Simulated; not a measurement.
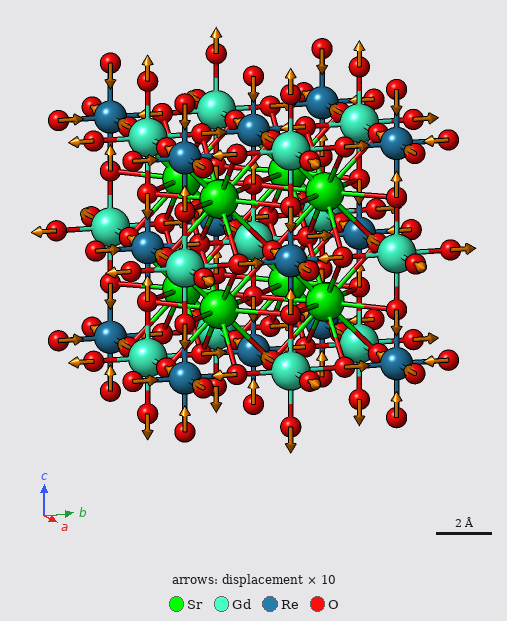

A relaxation of solid Sr2GdReO6 (a generated structure, set up in Fm-3m) (coarse preliminary run). The starting structure is drawn; orange arrows show the displacements, magnified 10 times.

A ball-and-stick model of the conventional cell (4 times the calculation's cell), seen slightly off an axis. Lengths and directions refer to the drawn axes.

Method: DFT PBEsol+U, scalar-relativistic, plane waves, PAW.

The input:
```yaml
crystal:
  lattice:
    - [0.0, 4.13318478, 4.13318478]
    - [4.13318478, 0.0, 4.13318478]
    - [4.13318478, 4.13318478, 0.0]
  atoms:
    - { symbol: Sr, position: [0.25, 0.25, 0.25] }
    - { symbol: Sr, position: [0.75, 0.75, 0.75] }
    - { symbol: Gd, position: [0.5, 0.5, 0.5], spin: 7.42 }
    - { symbol: Re, position: [0.0, 0.0, 0.0], spin: 0.96 }
    - { symbol: O, position: [0.755, 0.245, 0.245] }
    - { symbol: O, position: [0.245, 0.755, 0.755] }
    - { symbol: O, position: [0.245, 0.755, 0.245] }
    - { symbol: O, position: [0.755, 0.245, 0.755] }
    - { symbol: O, position: [0.245, 0.245, 0.755] }
    - { symbol: O, position: [0.755, 0.755, 0.245] }
basis:
  ecutwfc: 420
kpoints:
  mp_grid: { grid: [4, 4, 4] }
hamiltonian:
  xc: pbesol
  hubbard: { sites: [{ species: Gd, l: f, u_eff: 7.0 }] }
scf:
  occupations: { method: gaussian, width: 0.1 }
output:
  forces: true
  stress: true
  eigenvalues: true
  populations: true
  hubbard: { sites: [{ species: Gd, l: f }] }
magnetization:
  spin_polarized: true
relax:
  adjacent_minimum: "off"
  f_tol: 0.05
  max_steps: 80
  cell: { stress_tol: 0.5 }
```

Run as
```bash
dft run input.yaml --threads 8 --pin off --max-ram 14336MiB --backend cpu --events-out ev --progress --plain --runs-dir out
```

Q: Which element moves most?

A: Oxygen: up to 0.10 Å, against 0.00 Å for strontium.

Q: What happened in the run?

A: The largest moves relative to the cell, 0.10 Å, are those of O5, O6, O7, O8, O9 and O10. O8 goes along +b. Sr and Gd and Re stay in place. The volume changes by +0.6 %, with a = b = c 8.266 → 8.282 Å (+0.2 %). Near-neighbour distances that change, for instance: Gd3–O10 2.108 → 2.214 Å, Re4–O10 2.025 → 1.928 Å, Sr1–O10 2.923 → 2.932 Å, Sr1–Gd3 3.579 → 3.586 Å. Among the angles between lasting bonds that change: Sr1–O6–Sr1 178.4° → 174.4°. The space group stays Fm-3m (No. 225). After 3 accepted moves (4 points after the start) the energy has fallen by 1.198 eV per cell of the calculation. Largest force component: 3.9 eV/Å at the start, 0.0051 eV/Å at the end. The pressure goes from −0.51 to 0.20 GPa. The SCF was repeated once at an unchanged geometry on a basis and grid sized afresh for the cell, which shifted the energy by 3.1 meV per cell of the calculation at most.

Time and hardware: the PBEsol+U cell relaxation behind this (10 atoms in its input) needed 13 s of wall time on 8 threads of Arm Neoverse V2, with a peak memory of 0.74 GiB. The host was shared, and the program was a development build.
